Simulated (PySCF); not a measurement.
C3H4N2OS (SMILES COc1ncsn1)

```xyz
11

C    -2.0322    0.0939   -0.1195
O    -0.8698    0.9036   -0.0977
C     0.2793    0.2540   -0.0876
N     1.4295    0.9731   -0.0501
C     2.4288    0.1609   -0.0445
S     1.9388   -1.4936   -0.0874
N     0.3661   -1.0542   -0.1111
H    -2.0803   -0.5319    0.7746
H    -2.0348   -0.5529   -0.9998
H    -2.8736    0.7823   -0.1481
H     3.4536    0.4676   -0.0149
```

Geometry: GFN2-xTB.

These are results of wB97X-D/def2-SVPD, SCF density, gas phase in PySCF 2.14.0, not measurements.

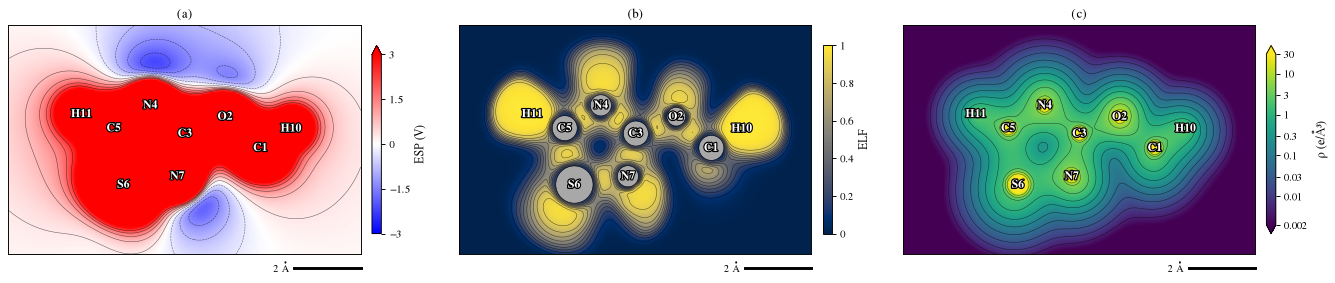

Figure 1. (a) electrostatic potential; (b) electron localisation function; (c) total electron density on the plane of atoms N4, C5 and H11. Grey discs cover the atomic cores in the ELF map.

Question: Read the bonding off the picture.

Answer:
- Atoms in the plane: C, O, N, S and H.
- C–N (1.29 Å): the density is about 2.7 e/Å³ at the midpoint; the ELF peaks at about 0.90 between the atoms; a covalent bond.
- C–O (1.32 Å): ρ at the midpoint is about 2.6 e/Å³; the ELF peaks at about 0.90 between the atoms, as expected for a polar covalent bond.
- S–N (1.63 Å): ρ is about 1.7 e/Å³ halfway; the ELF peaks at about 0.90 between the atoms; localised, covalent bonding.
- C–S (1.73 Å): ρ at the midpoint is about 1.5 e/Å³; the ELF peaks at about 0.90 between the atoms: localised, covalent bonding.
- C–H (1.07 Å): the density is about 2.1 e/Å³ at the midpoint; the ELF climbs to about 1 towards the hydrogen, as it does in any bond to H: an ordinary covalent bond to hydrogen.
- The ELF also peaks beside S6, N7, O2 and N4, away from the bonds: lone-pair regions.
- In this plane, outside the dense part of the molecule, the potential is most negative (−2.2 V) near N4.

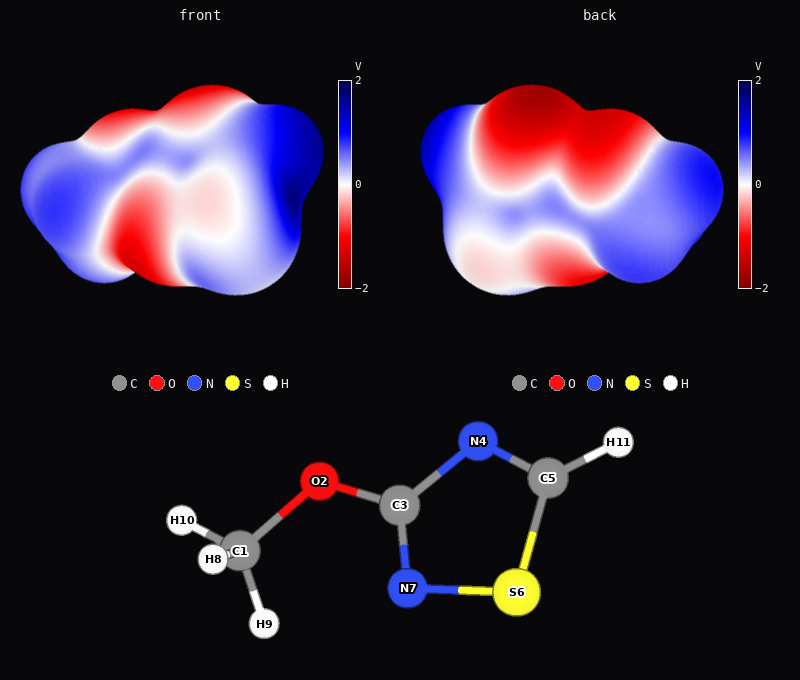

Figure 2. The molecular electrostatic potential painted on the density surface at 0.002 e/bohr³, seen from the front and from behind; red is negative and blue positive. The bare structure is drawn below in the same view.

Question: Which sites attract a positive test charge, and which a negative one?

Answer: A positive charge is drawn to the negative regions and a negative charge to the positive ones. The most negative region (about −1.7 V) lies over N4, the most positive (about +1.6 V) over C5, S6 and H11. N4 is a likely acceptor of a hydrogen bond.

Timing: the TDDFT wB97X-D/def2-SVPD run behind this (11 atoms in its input) took 2.3 min on one thread of Intel Xeon at 2.5 GHz, with a peak memory of 0.74 GiB. The host was shared, so the time is rough.
